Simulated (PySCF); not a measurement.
Hf: atomic calculation

Hf, configuration 1s2 2s2 2p6 3s2 3p6 3d10 4s2 4p6 4d10 4f14 5s2 5p6 5d1 6s2 7s1, multiplicity 1. Computed at this level: unrestricted r2SCAN, x2c-TZVPPall plus 1 even-tempered diffuse shell per l, spin-free X2C-1e, Gaussian nucleus (PySCF).

## The input
```python
from pyscf import gto, scf, dft, mp, cc
import basis_set_exchange as bse
mol = gto.M(atom="Hf 0 0 0", charge=0, spin=0, symmetry="D2h",
            basis=gto.basis.parse(bse.get_basis("x2c-TZVPPall", elements=["Hf"], fmt="nwchem", augment_diffuse=1)),
            nucmod="G")
mf = dft.UKS(mol, xc="R2SCAN").sfx2c1e()
mf.irrep_nelec = {'Ag': (10, 11), 'B1g': (3, 2), 'B2g': (2, 2), 'B3g': (2, 2), 'Au': (1, 1), 'B1u': (6, 6), 'B2u': (6, 6), 'B3u': (6, 6)}
mf.kernel()
```

The script is an equivalent of what the driver set up; the driver started from orbitals of its own, so the log can be shorter than this script's would be, and it computed the properties (radii, ⟨L²⟩, response) afterwards. It held the occupations shell by shell, which the script's counts by irreducible representation don't always enforce.

Hardware: 1 CPU thread, shared host.

## Output (extracts)
```
damping factor = 0
level_shift factor = 0
DIIS = <class 'pyscf.scf.diis.CDIIS'>
diis_start_cycle = 1
diis_space = 10
diis_damp = 0
SCF conv_tol = 1e-09
SCF conv_tol_grad = None
number electrons alpha = 36  beta = 36
XC functionals = R2SCAN
    J. W. Furness, A. D. Kaplan, J. Ning, J. P. Perdew, and J. Sun.,  J. Phys. Chem. Lett. 11, 8208-8215 (2020)
    J. W. Furness, A. D. Kaplan, J. Ning, J. P. Perdew, and J. Sun.,  J. Phys. Chem. Lett. 11, 9248-9248 (2020)
    J. W. Furness, A. D. Kaplan, J. Ning, J. P. Perdew, and J. Sun.,  J. Phys. Chem. Lett. 11, 8208-8215 (2020)
    J. W. Furness, A. D. Kaplan, J. Ning, J. P. Perdew, and J. Sun.,  J. Phys. Chem. Lett. 11, 9248-9248 (2020)
cycle= 1 E= -15078.4881338799  delta_E= -0.0329  |g|= 0.31  |ddm|= 0.839
cycle= 2 E= -15078.4907330632  delta_E= -0.0026  |g|= 0.397  |ddm|= 0.638
cycle= 3 E= -15078.5102850516  delta_E= -0.0196  |g|= 0.0228  |ddm|= 0.32
cycle= 4 E= -15078.5126682178  delta_E= -0.00238  |g|= 0.0173  |ddm|= 0.34
cycle= 5 E= -15078.5127574673  delta_E= -8.92e-05  |g|= 0.00774  |ddm|= 0.118
cycle= 6 E= -15078.5127948491  delta_E= -3.74e-05  |g|= 0.00155  |ddm|= 0.0629
cycle= 7 E= -15078.5127984493  delta_E= -3.6e-06  |g|= 0.000216  |ddm|= 0.0124
cycle= 8 E= -15078.5127985585  delta_E= -1.09e-07  |g|= 4.25e-05  |ddm|= 0.00359
cycle= 9 E= -15078.5127985698  delta_E= -1.13e-08  |g|= 5.41e-06  |ddm|= 0.00147
cycle= 10 E= -15078.5127985702  delta_E= -3.4e-10  |g|= 1.14e-06  |ddm|= 0.000239
converged SCF energy = -15078.5127985702  <S^2> = 1.745104  2S+1 = 2.824963
```

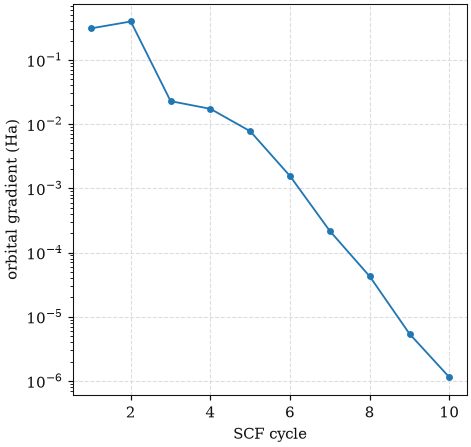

Convergence: orbital gradient against the SCF cycle. The residual falls almost steadily, with no more than small rises or pauses. It goes from 0.31 to 1.1×10⁻⁶ in 10 steps.

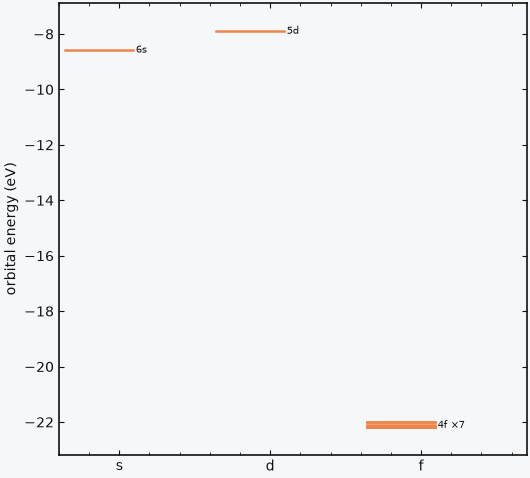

Orbital energies of the mean field, from the top down to −22.2 eV, by angular momentum; ×n counts the orbitals under one label. The highest filled orbital is 7s at −1.45 eV, the lowest empty one d at −6.25 eV.

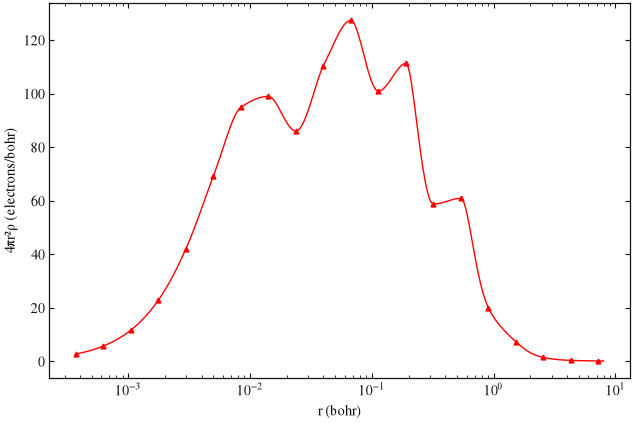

Spherically averaged radial density 4πr²ρ of the mean field; markers are the stored points, which are sparse, and the line is a monotone interpolation between them. The largest stored value is 127 electrons/bohr at r = 0.067 bohr. Root-mean-square radii of the shells: 4f 0.768, 5s 1.21, 5p 1.42, 5d 2.46, 6s 3.20, 7s 9.33 bohr.

## Summary

| quantity | value |
| --- | --- |
| outcome | converged |
| total energy | −15078.5128 hartree |
| ⟨S²⟩ | 1.745 |
| ⟨L²⟩ | 9.15 |
| SCF iterations | 10 |
| CPU time | 21 s (integrals apart) |

## Notes

The driver held the occupations shell by shell, and empty d and p levels lie below the filled 7s. The script shown fixes the counts by irreducible representation only, so by itself it can fall to another configuration. Radii and densities are those of the two-component orbitals, without the picture-change correction, so the innermost s shells come out slightly too small (about 1 % for 1s near Z = 40, more for heavier atoms). This is not the ground configuration of the species. ⟨S²⟩ is 1.75 where a pure state of this multiplicity has 0.00, so the determinant is spin-contaminated. ⟨L²⟩ departs from that of the intended term, so the determinant mixes terms. Caveats: populations left the configuration by 0.52 electrons.
